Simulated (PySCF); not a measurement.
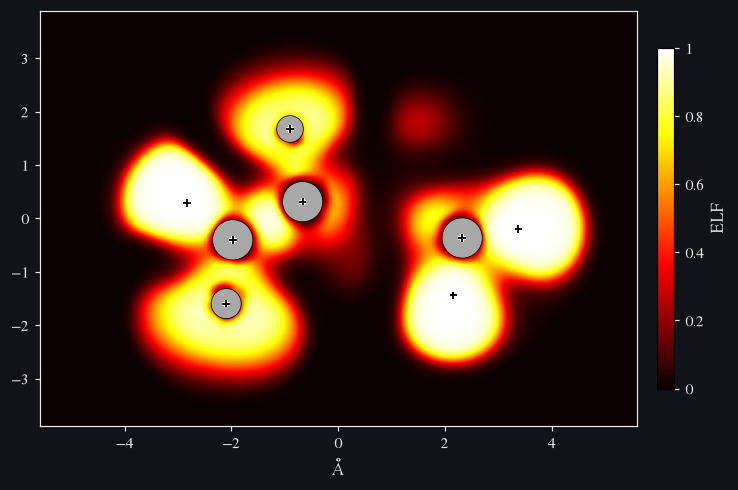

The electron localisation function on a plane through atoms (crosses mark nuclei in the plane; grey discs cover the cores).

Computed with PySCF 2.14.0, PBE0/pcSseg-1, SCF density, gas phase, non-relativistic.

Candidates:
A. C₇H₅F₃ (SMILES C=C(F)C(=C)C#CC(F)F)
B. C₂H₉BSi (SMILES CB(C)[SiH3])
C. C₅H₈F₂O₂Si

Question: Which candidate gave the map?

Answer: Candidate C: C₅H₈F₂O₂Si on the plane of atoms O1, C2 and C3, which holds O, C, F and H. C–O (1.20 Å): the ELF peaks at about 0.85 between the atoms: a multiple bond. C–F (1.39 Å): the ELF peaks at about 0.85 between the atoms; a polar covalent bond.

Timing: 3 timed runs behind this (PBE0/pcSseg-1 NMR shielding; inputs of 13 to 18 atoms) needed 19 to 69 s of wall time each, on one thread of Arm Neoverse V1. The hosts were shared with other jobs.
